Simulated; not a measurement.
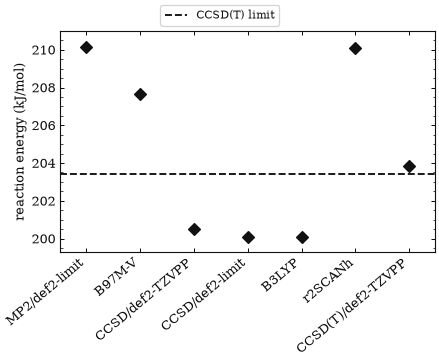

Electronic reaction energy of SiPNH₅F (N[SiH](F)P) + BSiH₅O (BO[SiH3]) → SiPH₅O ([SiH3]OP) + BSiNH₅F (B[SiH](N)F) (SMILES in brackets) at several levels (functionals in def2-TZVPP unless a basis is named), isolated molecules at PBE0-D4 triple-zeta geometries, minima by their frequencies, no zero-point or thermal terms. The line is frozen-core CCSD(T) at the basis limit (MP2 extrapolated from triple and quadruple zeta, plus CCSD(T) less MP2 in a smaller set). No dispersion term is added to B3LYP and r2SCANh. The distance of CCSD/def2-TZVPP and CCSD(T)/def2-TZVPP to the limit includes basis error.

What do zero-point energy and temperature add?

Zero-point change −3.9 kJ/mol; at 298.15 K and 1 bar the CCSD(T) limit plus thermal terms gives an enthalpy of reaction of 200.7 and a free energy of 193.8 kJ/mol (harmonic PBE0-D4 modes, ideal gas).

Give the values.

```
             level  kJ/mol  less CCSD(T) limit
    MP2/def2-limit   210.2                 6.7
            B97M-V   207.7                 4.2
   CCSD/def2-TZVPP   200.5                −2.9
   CCSD/def2-limit   200.1                −3.4
             B3LYP   200.1                −3.3
           r2SCANh   210.1                 6.6
CCSD(T)/def2-TZVPP   203.9                 0.4
     CCSD(T) limit   203.4                 0.0
```
